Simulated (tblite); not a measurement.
Run report: C3H6F2O, polarizability calculation

The run: polarizability calculation of C3H6F2O, SMILES CCOC(F)F. Method and program: GFN2-xTB, R-SCC (tblite 0.8.0).

The geometry was optimised with GFN2-xTB.

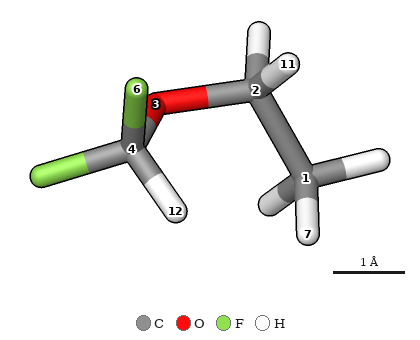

The input geometry (stick view, seen at a tilt; atoms are numbered from 1 in the order of the input).

**The input (job.py)**
```python
import json
import numpy as np
from tblite.interface import Calculator
from tblite.library import ffi
from tblite.interface import symbols_to_numbers

symbols = list(map(str, np.loadtxt("input.xyz", skiprows=2, usecols=0, dtype=str, ndmin=1)))
numbers = np.array(symbols_to_numbers(symbols))
positions = np.loadtxt("input.xyz", skiprows=2, usecols=(1, 2, 3), ndmin=2) / 0.5291772

def dipole(field):
    calculator = Calculator("GFN2-xTB", numbers, positions, charge=0, uhf=0)
    calculator.set("verbosity", 0)
    calculator.set("accuracy", 0.01)
    calculator.add("electric-field", ffi.new("double[3]", list(field)))
    return calculator.singlepoint()

F = 0.001  # field step, atomic units
res = dipole([0.0, 0.0, 0.0])
alpha = np.array([(dipole(F * v).get('dipole') - dipole(-F * v).get('dipole')) / (2 * F) for v in np.eye(3)])
print(f"E = {res.get('energy'):.8f} Eh")
print("polarizability tensor (bohr^3)")
for row in alpha:
    print("".join(f"{v:12.4f}" for v in row))
w = np.linalg.eigvalsh((alpha + alpha.T) / 2)
print("principal values", np.round(w, 3), " isotropic %.3f" % w.mean())
out = {k: np.asarray(res.get(k)).tolist() for k in ("energy", "gradient", "charges", "dipole", "orbital-energies", "orbital-occupations")}
out.update(symbols=symbols, positions=(positions * 0.529177210903).tolist(), alpha=alpha.tolist())
json.dump(out, open("results.json", "w"))
```

**File input.xyz**
```
12

C      0.619968    -1.061351    -0.906483
C      0.878102    -0.059583     0.211633
O      0.072759     1.118527     0.096216
C     -1.193175     1.002689     0.529906
F     -1.896795     2.052113     0.086830
F     -1.261668     1.053283     1.893649
H     -0.371673    -1.501043    -0.832505
H      0.713189    -0.568807    -1.870576
H      1.353499    -1.859937    -0.846381
H      1.900655     0.316965     0.153203
H      0.723723    -0.515222     1.196094
H     -1.720485     0.077168     0.227413
```

Launched with:
```bash
python job.py
```

**Log**
```
E = -23.01812697 Eh
polarizability tensor (bohr^3)
     22.8738     -2.7056     -1.0307
     -2.7056     20.6455      0.8630
     -1.0307      0.8630     19.1889
principal values [18.715 18.999 24.994]  isotropic 20.903
```

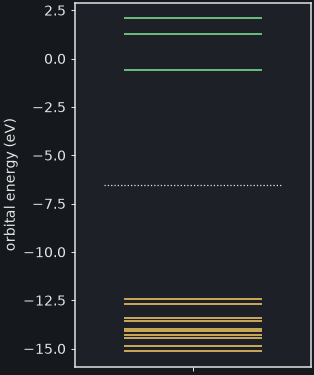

Orbital energies near the frontier; the dotted line parts filled from empty levels, and levels within 0.02 eV of each other stand side by side. Highest filled −12.43 eV, lowest empty −0.59 eV, 11.84 eV apart.

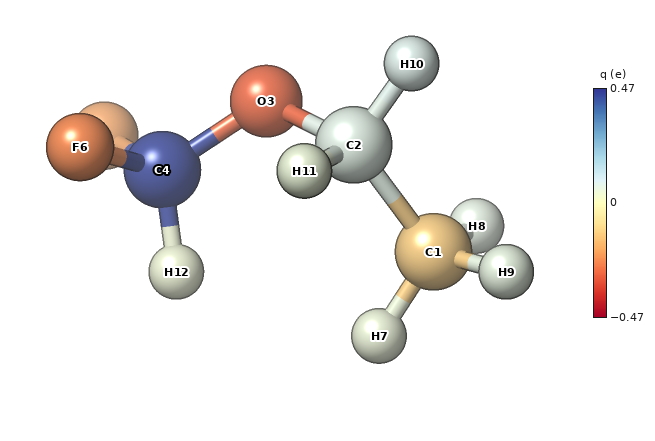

Mulliken charges, as the colour of each atom (ball-and-stick view, seen at a tilt; atoms are numbered from 1 in the order of the input). By element: C −0.12 to +0.45, O −0.29, F −0.24 to −0.20 and H +0.04 to +0.08 e.

**Key numbers**

```json
{"quantity": "outcome", "value": "converged"}
{"quantity": "total energy", "value": "−23.018127 hartree"}
{"quantity": "basis functions", "value": "30"}
{"quantity": "largest force", "value": "0.006 eV/Å"}
{"quantity": "HOMO", "value": "−12.43 eV"}
{"quantity": "LUMO", "value": "−0.59 eV"}
{"quantity": "dipole moment", "value": "4.02 D"}
{"quantity": "hardware", "value": "1 thread of Arm Neoverse V2, 24 GiB of memory available, shared host"}
{"quantity": "peak memory", "value": "0.069 GiB"}
```

Timing: the tblite run behind this (12 atoms in its input) took 0.12 s of wall time on one thread of Arm Neoverse V2. The machine was shared with other jobs, which can slow a run.
